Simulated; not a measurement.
# CHB (singlet): inputs that go wrong

1 input is run for CHB (singlet) as typed; the log has to tell whether the result can be used and what must change.

Computed with an electronic-structure code, Gaussian basis. Level: the settings change from run to run.

21 further runs of the same task are left out: 7 that didn't finish, 14 set aside as unsound or not needed. Runs told in other sessions of the task aren't counted.

### Step 1. The geometry

The geometry is a PBE0/def2-TZVP stationary point (not a proven minimum) of the parent state, kept for this charge and spin.

3 atoms, charge 0, spin multiplicity 1.

Atoms are counted from 1 here; the program's logs count them from 0.

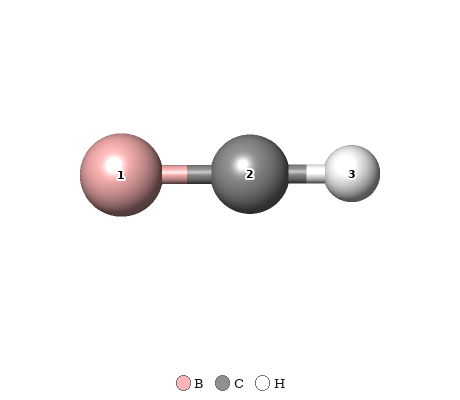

The geometry (boron pink, carbon grey, hydrogen white); atoms are numbered from 1 in the order of the file.

Coordinates:

```mol
CHB
  3D, bonds by distance, orders not assigned

  3  2  0  0  0  0  0  0  0  0999 V2000
    0.0000    0.0000    1.2592 B   0  0
    0.0000    0.0000   -0.0942 C   0  0
    0.0000    0.0000   -1.1650 H   0  0
  1  2  8  0
  2  3  8  0
M  END
```

### Step 2. Input 1

Input file in.yaml:

```yaml
crystal:
  periodic: [false, false, false]
  atoms:
    - {symbol: B, position_ang: [0.000000, 0.000000, 1.259200]}
    - {symbol: C, position_ang: [0.000000, 0.000000, -0.094199]}
    - {symbol: H, position_ang: [0.000000, 0.000000, -1.165001]}
basis:
  gaussian: {orbitals: aug-cc-pVDZ}
magnetization: {spin_polarized: false, initial_magnetization: 1}
correlation: {method: bccd, electrons: outside_noble_gas}
```

Started as:

```console
> dft run in.yaml --threads 1 --pin off --events-out ev --progress --plain --max-ram 2393MiB
```

What it wrote:

```text
Error: a molecule whose nuclei and cores have a total charge of 12 cannot have a net charge of 0 together with 1 unpaired electrons
```

It took 0.03 s on 1 thread of Arm Neoverse V1, shared host.

**Diagnosis.** The run was refused. The number of unpaired electrons doesn't fit the electron count. To mend it, make charge and initial_magnetization agree.

### Step 3. How the runs ended

```csv
input,level,ended,cause,time
1,BCCD on ROHF/aug-cc-pVDZ,refused,the number of unpaired electrons doesn't fit the electron count,0.03 s
```

1 refused.
